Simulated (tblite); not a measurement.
**Run report: C6H10OSn, saddle-point search**

- system: C6H10OSn
- method: GFN2-xTB saddle search (eigenvector following) and harmonic vibrations, gas phase (tblite 0.8.0)

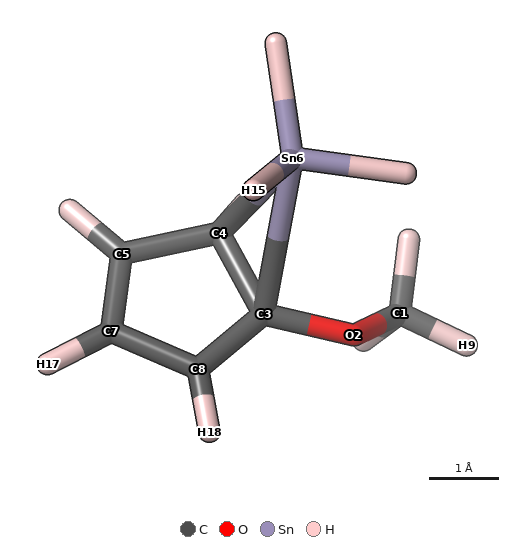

*The starting structure (stick view, seen at a tilt; atoms are numbered from 1 in the order of the input). Sticks mark near contacts.*

Bond lengths as drawn: C–C 1.36 to 1.48 Å, C–H 1.07 to 1.10 Å, C–O 1.37 to 1.41 Å, C–Sn 2.31 to 2.59 Å and H–Sn 1.67 to 1.70 Å.

### Input
```
{"job": {"xc": "GFN2-xTB", "basis": "xTB", "kind": "saddle"}, "charge": 0, "multiplicity": 1}
C      2.196278     0.438532     0.918500
O      1.334910    -0.662173     0.759405
C      0.366457    -0.516576    -0.194289
C     -0.394588     0.713484    -0.516809
C     -1.075595     0.394937    -1.777612
Sn    -1.384116     0.316907     1.527114
C     -0.879723    -0.920159    -2.039832
C     -0.000554    -1.489322    -1.072124
H      3.003417     0.100939     1.565779
H      1.696447     1.290741     1.394089
H      2.609644     0.756642    -0.042649
H      0.079809     1.684076    -0.438036
H     -1.672503     1.099860    -2.323294
H     -2.439455     1.599338     1.907525
H     -2.267724    -1.100213     1.513060
H     -0.265824     0.252793     2.775959
H     -1.263411    -1.458028    -2.889081
H      0.356531    -2.501777    -1.067704
```

The first line tells a small driver script what to run in tblite; the rest is the geometry in Å.

Launch command:
```bash
OMP_NUM_THREADS=1 python <driver script> task.json out
```

### Output
```
step      E/eV     max force
  0    -653.79859   1.0697
  1    -653.94471   0.7289
  2    -654.03141   0.4867
  3    -654.05892   0.3038
  4    -654.08337   0.2200
  5    -654.10721   0.1069
  6    -654.13234   0.0879
  7    -654.15074   0.1047
  8    -654.16364   0.1334
  9    -654.17038   0.0693
 10    -654.16839   0.1662
 11    -654.17165   0.0270
 12    -654.17194   0.0285
 13    -654.17237   0.0206
 14    -654.17112   0.0250
 15    -654.16749   0.1351
 16    -654.17109   0.0214
 17    -654.17069   0.0268
 18    -654.17022   0.0267
 19    -654.16953   0.0291
 20    -654.16887   0.0255
 21    -654.16823   0.0266
 22    -654.16718   0.0283
 23    -654.16601   0.0277
 24    -654.16394   0.0381
 25    -654.16148   0.0466
 26    -654.16012   0.0313
 27    -654.15594   0.0507
 28    -654.15011   0.0565
 29    -654.14869   0.0986
 30    -654.14802   0.0837
 31    -654.14189   0.0484
 32    -654.13786   0.0560
 33    -654.13730   0.0794
 34    -654.13059   0.1347
 35    -654.12856   0.1185
 36    -654.12534   0.1179
 37    -654.11840   0.1961
 38    -654.11794   0.0918
 39    -654.11227   0.1131
 40    -654.10848   0.1390
 41    -654.10540   0.0356
 42    -654.10472   0.0514
 43    -654.10434   0.0725
 44    -654.10285   0.1005
 45    -654.10244   0.0675
 46    -654.10064   0.0975
 47    -654.09916   0.1047
 48    -654.09581   0.2261
 49    -654.09951   0.0409
 50    -654.09907   0.0372
 51    -654.09847   0.0585
 52    -654.09749   0.1580
 53    -654.09828   0.0139
 54    -654.09807   0.0442
 55    -654.09817   0.0058
 56    -654.09813   0.0052
 57    -654.09813   0.0000
lowest wavenumbers (cm-1): -66.7 74.9 92.3 101.0 155.3 172.8
```

### Trajectory as extended XYZ (Å, eV, eV/Å), 12 frames, from step=0 to step=57
```
18
Properties=species:S:1:pos:R:3:forces:R:3 step=0 energy=-653.79859
C     2.1963    0.4385    0.9185    0.0080   0.0040  -0.0080
O     1.3349   -0.6622    0.7594    0.0120  -0.0020  -0.0040
C     0.3665   -0.5166   -0.1943    0.7090  -0.3510  -0.6910
C    -0.3946    0.7135   -0.5168   -0.0010  -0.0050   0.0050
C    -1.0756    0.3949   -1.7776   -0.0990  -0.0170   1.0650
Sn   -1.3841    0.3169    1.5271   -0.5910   0.3730  -0.3440
C    -0.8797   -0.9202   -2.0398    0.0150   0.0120  -0.0030
C    -0.0006   -1.4893   -1.0721   -0.0020   0.0020  -0.0020
H     3.0034    0.1009    1.5658   -0.0060  -0.0050   0.0120
H     1.6964    1.2907    1.3941   -0.0030   0.0010  -0.0110
H     2.6096    0.7566   -0.0426   -0.0090   0.0120  -0.0150
H     0.0798    1.6841   -0.4380    0.0120  -0.0170   0.0040
H    -1.6725    1.0999   -2.3233    0.0030  -0.0020  -0.0110
H    -2.4395    1.5993    1.9075   -0.0060  -0.0110   0.0040
H    -2.2677   -1.1002    1.5131   -0.0210  -0.0080  -0.0090
H    -0.2658    0.2528    2.7760   -0.0080   0.0050  -0.0120
H    -1.2634   -1.4580   -2.8891   -0.0030   0.0000   0.0150
H     0.3565   -2.5018   -1.0677   -0.0090   0.0100   0.0060
18
Properties=species:S:1:pos:R:3:forces:R:3 step=5 energy=-654.10721
C     2.2435    0.3934    0.9246    0.0080  -0.0050  -0.0030
O     1.4414   -0.7431    0.6945    0.0700   0.0340  -0.0350
C     0.4977   -0.5778   -0.2730    0.0270  -0.0170  -0.1020
C    -0.3506    0.6358   -0.4139    0.0070  -0.0190   0.0250
C    -1.1616    0.3479   -1.6085   -0.0180  -0.0200   0.0710
Sn   -1.4864    0.4331    1.4753   -0.0530   0.0500   0.0220
C    -0.9047   -0.9101   -2.0164   -0.0050  -0.0060   0.0460
C     0.0978   -1.5017   -1.1732    0.0020   0.0270  -0.0330
H     3.0392    0.0762    1.5949    0.0110  -0.0120   0.0070
H     1.6833    1.2069    1.4005    0.0230  -0.0340  -0.0040
H     2.6748    0.7590   -0.0135    0.0200   0.0030   0.0400
H     0.1396    1.6039   -0.4121    0.0140   0.0050  -0.0050
H    -1.8020    1.0728   -2.0789   -0.0150  -0.0470   0.0690
H    -2.6219    1.6477    1.7429    0.0330  -0.0200  -0.0700
H    -2.2328   -1.0512    1.5366   -0.0260   0.0360  -0.0350
H    -0.4015    0.5121    2.7560   -0.0870  -0.0020  -0.0140
H    -1.3354   -1.4035   -2.8700   -0.0260  -0.0100   0.0460
H     0.4793   -2.5014   -1.2658    0.0170   0.0360  -0.0260
18
Properties=species:S:1:pos:R:3:forces:R:3 step=10 energy=-654.16839
C     2.3228    0.3332    0.9409   -0.0340   0.0170  -0.0350
O     1.6303   -0.8109    0.4951    0.0410   0.1610  -0.0020
C     0.5903   -0.5956   -0.3550    0.0150  -0.0120   0.0280
C    -0.2821    0.6048   -0.3720    0.0230  -0.0090  -0.0060
C    -1.2106    0.3321   -1.4901    0.0160  -0.0230   0.0050
Sn   -1.5172    0.4929    1.4447    0.0010  -0.0030   0.0680
C    -0.9757   -0.9063   -1.9609   -0.0040   0.0190   0.0150
C     0.1322   -1.4887   -1.2602    0.0100  -0.0030   0.0090
H     3.1281   -0.0353    1.5748   -0.0090   0.0220  -0.0270
H     1.6850    1.0033    1.5344    0.0550  -0.0880  -0.0760
H     2.7487    0.8958    0.0969   -0.0730  -0.0790   0.1170
H     0.2129    1.5713   -0.4024    0.0050  -0.0010  -0.0010
H    -1.9292    1.0466   -1.8457   -0.0150   0.0070  -0.0030
H    -2.7911    1.5787    1.3408    0.0420  -0.0340   0.0030
H    -2.1149   -1.0516    1.6125   -0.0040   0.0630  -0.0140
H    -0.6707    0.8877    2.8527   -0.0450  -0.0280  -0.0650
H    -1.5001   -1.3941   -2.7618   -0.0200  -0.0140  -0.0190
H     0.5414   -2.4638   -1.4447   -0.0030   0.0050   0.0020
18
Properties=species:S:1:pos:R:3:forces:R:3 step=15 energy=-654.16749
C     2.3311    0.3588    0.9256    0.0370   0.0570   0.0170
O     1.6018   -0.7799    0.5379    0.0120   0.0260  -0.0090
C     0.5821   -0.5782   -0.3401    0.0020  -0.0050  -0.0020
C    -0.3035    0.6122   -0.3728    0.0010  -0.0020   0.0020
C    -1.2197    0.3222   -1.4955    0.0010  -0.0040   0.0000
Sn   -1.5214    0.4691    1.4517    0.0130   0.0090  -0.0120
C    -0.9665   -0.9157   -1.9578   -0.0020   0.0000   0.0030
C     0.1415   -1.4818   -1.2431    0.0000  -0.0010   0.0020
H     3.0620    0.0103    1.6574   -0.0550   0.0550  -0.0780
H     1.6953    1.1237    1.3927    0.0780  -0.0960  -0.0350
H     2.8547    0.8024    0.0661   -0.0720  -0.0310   0.1100
H     0.1757    1.5862   -0.4056    0.0030  -0.0020  -0.0020
H    -1.9445    1.0261   -1.8610    0.0010  -0.0010   0.0010
H    -2.7102    1.6428    1.4484   -0.0020   0.0180  -0.0040
H    -2.2335   -1.0243    1.5219   -0.0160  -0.0140  -0.0090
H    -0.6262    0.6953    2.8510    0.0060  -0.0040   0.0100
H    -1.4792   -1.4143   -2.7609   -0.0040  -0.0020   0.0050
H     0.5606   -2.4547   -1.4157   -0.0010  -0.0020   0.0010
18
Properties=species:S:1:pos:R:3:forces:R:3 step=20 energy=-654.16887
C     2.3258    0.3825    0.9239   -0.0010   0.0030   0.0010
O     1.5966   -0.7608    0.5495    0.0070   0.0020  -0.0070
C     0.5817   -0.5722   -0.3371    0.0020  -0.0020  -0.0010
C    -0.3149    0.6099   -0.3793    0.0060  -0.0010  -0.0040
C    -1.2258    0.3047   -1.5019    0.0030  -0.0010   0.0020
Sn   -1.5191    0.4617    1.4533   -0.0060   0.0020   0.0070
C    -0.9593   -0.9331   -1.9569   -0.0020  -0.0010   0.0030
C     0.1517   -1.4851   -1.2359   -0.0010  -0.0020   0.0020
H     3.0356    0.0523    1.6801    0.0090   0.0020  -0.0140
H     1.6886    1.1624    1.3538   -0.0010  -0.0170   0.0150
H     2.8708    0.7972    0.0685   -0.0180   0.0170   0.0060
H     0.1539    1.5886   -0.4183    0.0060  -0.0020  -0.0010
H    -1.9565    0.9993   -1.8734    0.0030   0.0000   0.0020
H    -2.6120    1.7278    1.5363    0.0120  -0.0050  -0.0050
H    -2.3476   -0.9755    1.4528    0.0010   0.0120  -0.0060
H    -0.5846    0.5364    2.8448   -0.0110  -0.0030  -0.0070
H    -1.4651   -1.4412   -2.7585   -0.0040  -0.0020   0.0060
H     0.5803   -2.4550   -1.4017   -0.0030  -0.0030   0.0010
18
Properties=species:S:1:pos:R:3:forces:R:3 step=25 energy=-654.16148
C     2.3052    0.4334    0.9250    0.0010   0.0000   0.0050
O     1.5930   -0.7241    0.5612    0.0080  -0.0030  -0.0060
C     0.5842   -0.5633   -0.3378    0.0010  -0.0010  -0.0010
C    -0.3360    0.6009   -0.3961    0.0100   0.0000  -0.0100
C    -1.2369    0.2649   -1.5173    0.0050   0.0000   0.0030
Sn   -1.5076    0.4511    1.4593   -0.0280   0.0030   0.0270
C    -0.9437   -0.9719   -1.9583   -0.0030   0.0000   0.0040
C     0.1753   -1.4945   -1.2273   -0.0010  -0.0020   0.0030
H     2.9735    0.1364    1.7314    0.0100  -0.0030  -0.0220
H     1.6493    1.2321    1.2867   -0.0010  -0.0170   0.0240
H     2.8953    0.8099    0.0822   -0.0200   0.0230   0.0000
H     0.1133    1.5880   -0.4510    0.0070  -0.0030   0.0010
H    -1.9815    0.9395   -1.8977    0.0060   0.0020   0.0030
H    -2.3650    1.8702    1.7342    0.0190  -0.0390  -0.0170
H    -2.5759   -0.8179    1.3430    0.0280   0.0290   0.0020
H    -0.5299    0.2017    2.7998   -0.0310   0.0130  -0.0230
H    -1.4363   -1.4990   -2.7559   -0.0050   0.0000   0.0060
H     0.6238   -2.4574   -1.3814   -0.0060  -0.0020   0.0020
18
Properties=species:S:1:pos:R:3:forces:R:3 step=31 energy=-654.14189
C     2.3430    0.4414    0.8912   -0.0060   0.0060  -0.0010
O     1.5639   -0.6985    0.6111    0.0120   0.0130  -0.0070
C     0.5743   -0.5471   -0.3124    0.0020  -0.0050  -0.0030
C    -0.3690    0.5996   -0.3737    0.0080  -0.0010  -0.0050
C    -1.2467    0.2544   -1.5098    0.0040   0.0020   0.0000
Sn   -1.5492    0.4330    1.4742    0.0030  -0.0020   0.0010
C    -0.9220   -0.9713   -1.9583   -0.0030  -0.0010   0.0020
C     0.1975   -1.4774   -1.2157   -0.0040  -0.0040   0.0000
H     2.9543    0.1865    1.7552    0.0100  -0.0050  -0.0200
H     1.7322    1.3164    1.1355   -0.0020  -0.0350   0.0280
H     2.9938    0.6840    0.0428   -0.0380   0.0240   0.0180
H     0.0596    1.5963   -0.4188    0.0110  -0.0030  -0.0030
H    -2.0015    0.9160   -1.8933    0.0060   0.0040   0.0000
H    -2.3311    1.8794    1.8023   -0.0020  -0.0040  -0.0120
H    -2.6889   -0.7640    1.3142    0.0190   0.0000   0.0000
H    -0.5857    0.0822    2.7942   -0.0020   0.0160  -0.0030
H    -1.3917   -1.5009   -2.7678   -0.0080   0.0000   0.0050
H     0.6673   -2.4300   -1.3707   -0.0080  -0.0060   0.0010
18
Properties=species:S:1:pos:R:3:forces:R:3 step=36 energy=-654.12534
C     2.4282    0.4065    0.8210    0.0110   0.0060  -0.0100
O     1.5204   -0.6687    0.7012    0.0410   0.0540  -0.0090
C     0.5506   -0.5215   -0.2481    0.0040  -0.0060  -0.0020
C    -0.3881    0.6268   -0.3218    0.0070  -0.0010  -0.0110
C    -1.2331    0.3000   -1.4852    0.0040  -0.0020   0.0010
Sn   -1.6348    0.3986    1.4753   -0.0070  -0.0060   0.0130
C    -0.9050   -0.9256   -1.9344   -0.0030   0.0010   0.0010
C     0.1919   -1.4434   -1.1670   -0.0020  -0.0020  -0.0020
H     3.0483    0.1865    1.6903   -0.0350   0.0060  -0.0600
H     1.9200    1.3649    0.9768    0.0240  -0.0750   0.0170
H     3.0639    0.4782   -0.0728   -0.0790   0.0160   0.0860
H     0.0351    1.6265   -0.3201    0.0060  -0.0060  -0.0050
H    -1.9735    0.9691   -1.8839    0.0030   0.0000   0.0010
H    -2.5701    1.7729    1.7103    0.0130  -0.0160  -0.0090
H    -2.6461   -0.9073    1.2828    0.0320   0.0200   0.0100
H    -0.7092    0.1810    2.8515   -0.0060   0.0160  -0.0180
H    -1.3575   -1.4460   -2.7594   -0.0070  -0.0010   0.0020
H     0.6590   -2.3985   -1.3163   -0.0060  -0.0040  -0.0040
18
Properties=species:S:1:pos:R:3:forces:R:3 step=41 energy=-654.10540
C     2.4695    0.4127    0.7665   -0.0090  -0.0040   0.0000
O     1.4946   -0.6091    0.7757    0.0130   0.0160  -0.0110
C     0.5381   -0.5003   -0.1955    0.0010  -0.0060  -0.0060
C    -0.4221    0.6277   -0.2901    0.0080  -0.0030  -0.0100
C    -1.2282    0.2877   -1.4757    0.0020  -0.0010   0.0000
Sn   -1.7022    0.3828    1.4827    0.0000   0.0020   0.0140
C    -0.8623   -0.9290   -1.9203   -0.0040   0.0020   0.0000
C     0.2266   -1.4256   -1.1270   -0.0030   0.0000  -0.0010
H     3.1234    0.2180    1.6144   -0.0060  -0.0070  -0.0030
H     2.0271    1.4078    0.8755   -0.0090  -0.0190   0.0170
H     3.0538    0.3813   -0.1607   -0.0200   0.0170   0.0240
H    -0.0152    1.6339   -0.2703    0.0070  -0.0030  -0.0060
H    -1.9769    0.9388   -1.8887    0.0030   0.0020   0.0000
H    -2.5284    1.8120    1.7932    0.0060  -0.0190  -0.0120
H    -2.8181   -0.8179    1.2010    0.0280   0.0040   0.0120
H    -0.8163    0.0052    2.8462    0.0000   0.0220  -0.0150
H    -1.2830   -1.4570   -2.7574   -0.0070   0.0020   0.0020
H     0.7195   -2.3690   -1.2692   -0.0080  -0.0030  -0.0040
18
Properties=species:S:1:pos:R:3:forces:R:3 step=46 energy=-654.10064
C     2.5402    0.3084    0.7124   -0.0040   0.0140  -0.0210
O     1.4292   -0.5532    0.8567    0.0400   0.0510  -0.0330
C     0.5053   -0.4511   -0.1517    0.0010  -0.0100   0.0000
C    -0.4671    0.6640   -0.2390    0.0060  -0.0050  -0.0090
C    -1.2407    0.3463   -1.4497    0.0030  -0.0050  -0.0020
Sn   -1.7690    0.3658    1.5037   -0.0120  -0.0030   0.0150
C    -0.8371   -0.8464   -1.9276   -0.0030   0.0060   0.0020
C     0.2423   -1.3481   -1.1242    0.0000   0.0030   0.0040
H     3.1533    0.1659    1.6013   -0.0130   0.0100  -0.0290
H     2.2360    1.3609    0.6445    0.0170  -0.0910   0.0150
H     3.1225    0.0483   -0.1821   -0.0570   0.0280   0.0740
H    -0.0670    1.6716   -0.1764    0.0030  -0.0030  -0.0030
H    -1.9976    0.9922   -1.8565    0.0020   0.0000   0.0000
H    -2.8849    1.6169    1.5913    0.0160  -0.0180  -0.0010
H    -2.5927   -1.0698    1.3451    0.0170   0.0210   0.0060
H    -0.8973    0.3620    2.9275   -0.0080   0.0030  -0.0170
H    -1.2299   -1.3553   -2.7897   -0.0030   0.0010   0.0020
H     0.7543   -2.2786   -1.2855   -0.0040  -0.0010  -0.0010
18
Properties=species:S:1:pos:R:3:forces:R:3 step=51 energy=-654.09847
C     2.5645    0.2693    0.6932    0.0100   0.0100  -0.0100
O     1.4019   -0.5076    0.8900    0.0160   0.0210  -0.0160
C     0.4931   -0.4226   -0.1352    0.0010  -0.0050   0.0010
C    -0.4966    0.6759   -0.2246    0.0030  -0.0030  -0.0020
C    -1.2521    0.3544   -1.4451    0.0010  -0.0030  -0.0020
Sn   -1.7974    0.3643    1.5145    0.0000   0.0000   0.0030
C    -0.8171   -0.8232   -1.9325   -0.0020   0.0030   0.0010
C     0.2634   -1.3121   -1.1221   -0.0010   0.0010   0.0010
H     3.1754    0.1361    1.5850   -0.0140   0.0090  -0.0270
H     2.3251    1.3329    0.5702    0.0110  -0.0530   0.0110
H     3.1202   -0.0735   -0.1887   -0.0310   0.0210   0.0450
H    -0.1049    1.6867   -0.1544    0.0020  -0.0010  -0.0010
H    -2.0209    0.9866   -1.8510    0.0020  -0.0010   0.0000
H    -2.9717    1.5596    1.5563    0.0040  -0.0030   0.0000
H    -2.5491   -1.1114    1.3962    0.0030   0.0030   0.0010
H    -0.9381    0.4464    2.9406    0.0000   0.0000  -0.0040
H    -1.1911   -1.3311   -2.8036   -0.0020   0.0000   0.0010
H     0.7954   -2.2305   -1.2890   -0.0030   0.0000  -0.0010
18
Properties=species:S:1:pos:R:3:forces:R:3 step=57 energy=-654.09813
C     2.5773    0.2503    0.6844    0.0000   0.0000   0.0000
O     1.3850   -0.4704    0.9090    0.0000   0.0000   0.0000
C     0.4861   -0.4018   -0.1269    0.0000   0.0000   0.0000
C    -0.5172    0.6831   -0.2205    0.0000   0.0000   0.0000
C    -1.2616    0.3534   -1.4453    0.0000   0.0000   0.0000
Sn   -1.8120    0.3635    1.5204    0.0000   0.0000   0.0000
C    -0.8045   -0.8148   -1.9347    0.0000   0.0000   0.0000
C     0.2785   -1.2904   -1.1193    0.0000   0.0000   0.0000
H     3.1866    0.1202    1.5767    0.0000   0.0000   0.0000
H     2.3799    1.3171    0.5310    0.0000   0.0000   0.0000
H     3.1134   -0.1396   -0.1875    0.0000   0.0000   0.0000
H    -0.1332    1.6968   -0.1498    0.0000   0.0000   0.0000
H    -2.0395    0.9735   -1.8524    0.0000   0.0000   0.0000
H    -3.0004    1.5441    1.5577    0.0000   0.0000   0.0000
H    -2.5462   -1.1213    1.4106    0.0000   0.0000   0.0000
H    -0.9510    0.4625    2.9430    0.0000   0.0000   0.0000
H    -1.1661   -1.3259   -2.8093    0.0000   0.0000   0.0000
H     0.8249   -2.2001   -1.2871    0.0000   0.0000   0.0000
```

### Key numbers

- outcome: converged
- total energy: −654.0981 eV
- point group: C1
- hardware: 1 CPU thread, shared host
- wall time: 11 s
- peak memory: 0.2 GiB

Hardware used: one thread of AMD EPYC 9R45. The machine was shared with other jobs.
